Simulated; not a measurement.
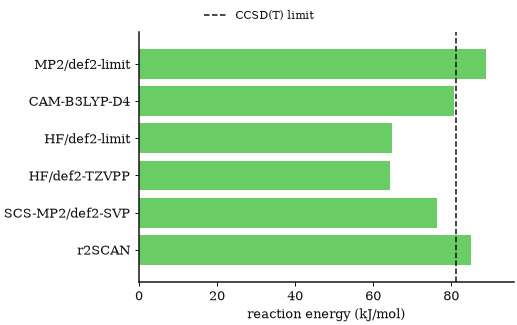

Electronic reaction energy of AlNH₃Br ([NH2][AlH][Br]) + H₂ ([H][H]) → AlH₂Br ([AlH2][Br]) + NH₃ (N) (SMILES in brackets) at several levels (functionals in def2-TZVPP unless a basis is named), isolated molecules at PBE0-D4 triple-zeta geometries, minima by their frequencies, no zero-point or thermal terms. The line is frozen-core CCSD(T) at the basis limit (MP2 extrapolated from triple and quadruple zeta, plus CCSD(T) less MP2 in a smaller set). No dispersion term is added to r2SCAN. The distance of SCS-MP2/def2-SVP to the limit includes basis error.

**What do zero-point energy and temperature add?**

Zero-point change 12.4 kJ/mol; at 298.15 K and 1 bar the CCSD(T) limit plus thermal terms gives an enthalpy of reaction of 91.4 and a free energy of 85.0 kJ/mol (harmonic PBE0-D4 modes, ideal gas).

**Which level comes closest to the line (CCSD(T) limit), and which misses most?**

Closest CAM-B3LYP-D4 (80.7 kJ/mol), against 81.2 kJ/mol; farthest HF/def2-TZVPP (64.2 kJ/mol).

Note: no scalar relativity up to krypton; outer-core shells are correlated without core-valence functions, which makes the correlated values less sure.
